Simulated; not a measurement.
# TiGe₂N₄ monolayer: electron bands in an electric field

TiGe₂N₄ monolayer, with a = 3.037 Å in the plane. Computed with PBE (a plane-wave cutoff of 420 eV and 18 × 18 × 1 k-points). The field stands at right angles to the layer. Each panel has its zero at its own valence-band top.

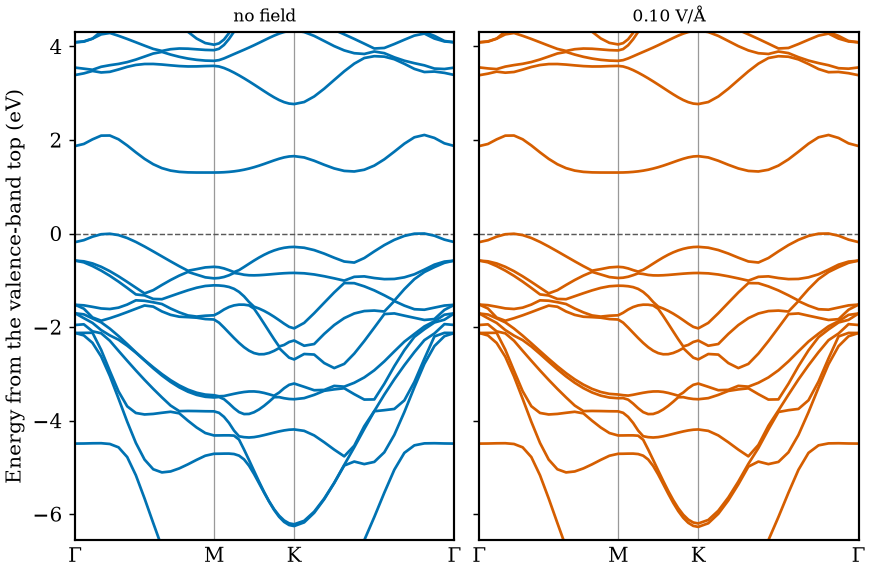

| field | gap on the path (eV) | smallest vertical gap (eV) | valence top | conduction bottom |
| --- | --- | --- | --- | --- |
| no field | 1.30 | 1.83 | between Γ and K (about 19 % of the way from Γ) | M |
| 0.10 V/Å | 1.30 | 1.83 | between Γ and K (about 19 % of the way from Γ) | M |

The gap on this path changes by less than 0.01 eV. Gaps from PBE tend to fall short of measured ones, often by a third or more. Spin–orbit coupling isn't included.

What the underlying runs cost (PBE-D3(BJ), TiGe2N4, 7 atoms, k-mesh 18×18×1, cutoff 420 eV), all on 2 threads of Arm Neoverse V2, shared host:

| run | wall time |
| --- | --- |
| SCF, bands and DOS | 32 s |
| SCF and bands | 35 s |
